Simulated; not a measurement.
A correction line for r2SCAN0-D4/def2-TZVPP: atomisation energy

The atomisation energy (no zero-point term) in kJ/mol of 8 molecular compounds of N: x at r2SCAN0-D4/def2-TZVPP, y at CCSD(T)/CBS estimate. Shapes, held fixed at every level: PBE0-D4/def2-TZVP. Flexible molecules stand in one conformer, not always the lowest. Programs: an electronic-structure code.

| molecule | x (kJ/mol) | y (kJ/mol) |
| --- | --- | --- |
| B2NH5 (SMILES BNB) | 2897 | 2900 |
| BSiNH5Cl (SMILES BN[SiH2]Cl) | 3067 | 3093 |
| CH9NSi2 (SMILES CN([SiH3])[SiH3]) | 4243 | ? |
| C3H9NSi (SMILES C=CCN[SiH3]) | 5154 | 5216 |
| C2H10BNSi (SMILES BN(C)[SiH2]C) | 5456 | 5492 |
| C6H16BN (SMILES BN(C(C)C)C(C)C) | 9400 | 9454 |
| C8H17N (SMILES C=CN(CC)C(C)(C)C) | 10360 | 10437 |
| C9H25NSi2 (SMILES C[SiH](C)N(C(C)(C)C)[Si](C)(C)C) | 14288 | 14378 |

Question: Fit y = c + s·x to the known rows and predict y for CH9NSi2.

Answer: 
1. Means of the 7 rows: x = 7231.71, y = 7281.4.
2. Σ(Δx)² = 107883453, Σ(Δx·Δy) = 108562454, so the slope is 108562454/107883453 = 1.0063.
3. Intercept: 7281.4 − (1.0063) × 7231.71 = 4.1. The largest residual of the fit is 25.
4. CH9NSi2: 4.1 + 1.0063 × 4243 = 4274 kJ/mol.

CCSD(T)/CBS estimate gives 4300 kJ/mol, so the prediction is off by -26 kJ/mol, about the largest residual. Uncorrected, r2SCAN0-D4/def2-TZVPP misses it by -57 kJ/mol, and the other rows by 50 on average. The line removes about 50 % of this miss. Left out in turn, the other rows are missed by 14 kJ/mol on average, so much of the error is systematic among these molecules. The CBS estimate extrapolates MP2 from def2-TZVPP and def2-QZVPP and adds CCSD(T) − MP2 in the triple-zeta set, cores frozen.

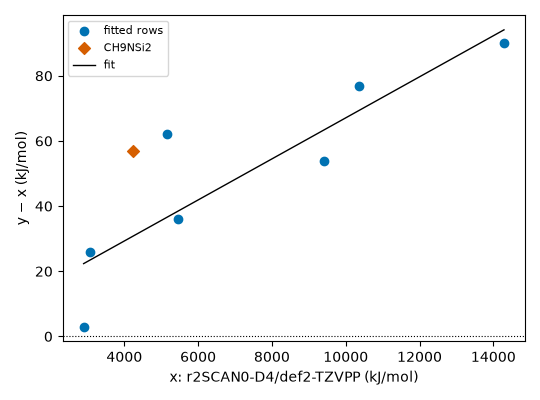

The correction y − x against x, with the fitted line and the withheld molecule.

Cost: 8 of the runs behind this (r2SCAN0-D4/def2-TZVPP single point; inputs of 8 to 37 atoms) took 1.3 to 13 s of wall time each (median 4.9 s), on 2 to 11 threads of Arm Neoverse V2 or Intel Xeon Platinum 8488C (where recorded), plus one NVIDIA H100 GPU for 3 of the runs. Some hosts and some GPUs were shared, and the program was a development build.
